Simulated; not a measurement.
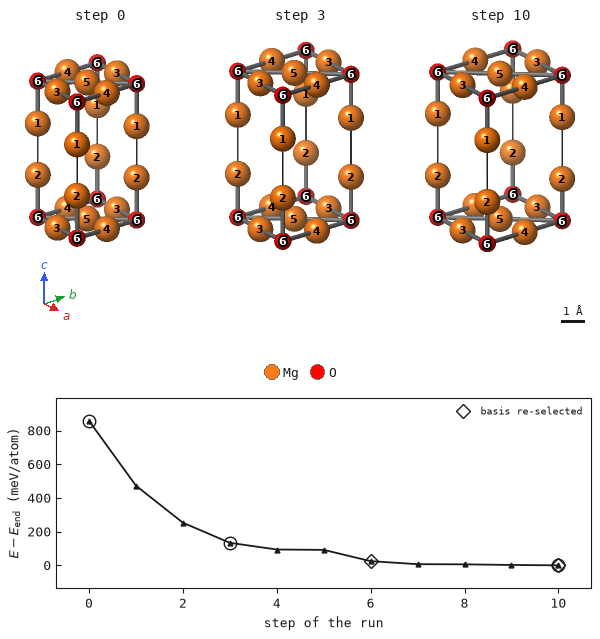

Frames of a relaxation of a crystal of Mg₅O (a generated structure, set up in P6/mmm) (coarse preliminary run), marked on the history of the run. Style: ball-and-stick. Shown: the cell of the calculation, slightly off an axis.

Computed with an electronic-structure code, DFT PBE, scalar-relativistic, plane waves, PAW.

Input
```yaml
crystal:
  lattice:
    - [4.49038031, 0.0, 0.0]
    - [-2.24519016, 3.88878342, 0.0]
    - [0.0, 0.0, 6.31444562]
  atoms:
    - { symbol: Mg, position: [0.0, 0.0, 0.68868966] }
    - { symbol: Mg, position: [0.0, 0.0, 0.31131034] }
    - { symbol: Mg, position: [0.5, 0.0, 0.0] }
    - { symbol: Mg, position: [0.0, 0.5, 0.0] }
    - { symbol: Mg, position: [0.5, 0.5, 0.0] }
    - { symbol: O, position: [0.0, 0.0, 0.0] }
basis:
  ecutwfc: 420
kpoints:
  mp_grid: { grid: [6, 6, 4] }
hamiltonian:
  xc: pbe
scf:
  occupations: { method: gaussian, width: 0.1 }
  lower_state_search: "off"
output:
  forces: true
  stress: true
  eigenvalues: true
relax:
  adjacent_minimum: "off"
  f_tol: 0.04
  max_steps: 70
  cell: { stress_tol: 0.4 }
```

Launched with:
```bash
dft run input.yaml --threads 1 --pin off --max-ram 2560MiB --backend cpu --events-out ev --progress --plain --runs-dir out
```

What happens along the run?

After 8 accepted moves (10 points after the start) the energy has fallen by 858 meV per atom. Largest force component: 0.61 eV/Å at the start, 0.016 eV/Å at the end. The pressure goes from 29.82 to 0.03 GPa. The SCF was repeated twice at an unchanged geometry on a basis and grid sized afresh for the cell, which shifted the energy by 66.9 meV per atom at most. The largest moves relative to the cell, 0.16 Å, are those of Mg1 and Mg2. Mg1 goes along +c. O stays in place. The volume changes by +69.2 %, with a = b 4.490 → 5.655 Å (+25.9 %), c 6.314 → 6.736 Å (+6.7 %). Near-neighbour distances that change, for instance: Mg3–Mg4 2.245 → 2.827 Å, Mg3–O6 2.245 → 2.827 Å, Mg1–Mg2 2.383 → 2.866 Å, Mg1–O6 1.966 → 1.935 Å. The space group stays P6/mmm (No. 191). Cost: 55 s on 1 thread of Intel(R) Xeon(R) Platinum 8259CL CPU @ 2.50GHz (Skylake/Cascade Lake), with other jobs on the host, peak memory 0.5 GiB. Energy changes below include the shifts from bases selected anew. From step 0 to 3: Mg atoms move most (0.09 Å), volume +40.8 %, energy −724 meV per atom. From step 3 to 10: Mg atoms move most (0.07 Å), volume +20.1 %, energy −134 meV per atom.
